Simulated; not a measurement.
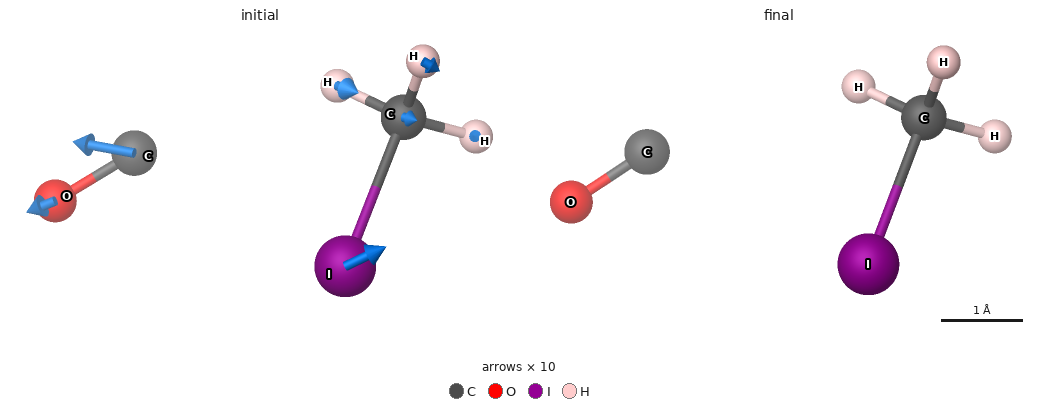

The structure of C$_{2}$H$_{3}$IO before (left) and after (right) a relaxation, at one scale. The blue arrows give the displacements, 10 times their true length.

Style: ball-and-stick. Shown at a tilt.

All numbers below come from an electronic-structure code, RKS PBE0-D4/def2-TZVP. (force threshold 0.005 eV/Å; at most 200 steps)

Question: Describe what moved and what it gained.

Answer: A C atom moves most after the best rigid fit: 0.086 Å. Largest moves by element: C 0.086 Å, I 0.058 Å, O 0.043 Å, H 0.039 Å. Among the contacts that change: C–I 2.164 → 2.129 Å, C–O 1.142 → 1.123 Å, C–H 1.103 → 1.086 Å. After 9 accepted moves (11 points after the start) the energy has fallen by 0.049 eV. Largest force component: 1.9 eV/Å at the start, 0.0016 eV/Å at the end. The line search rejected the trial steps at points 2, 8 of the run, counted from 0. The run took 25 s on 4 threads of Intel Xeon Platinum 8488C, with other jobs on the host.

Limits of the set-up: the start holds two separate molecules, 2.7 Å apart at their closest, whose relative position is a soft coordinate.
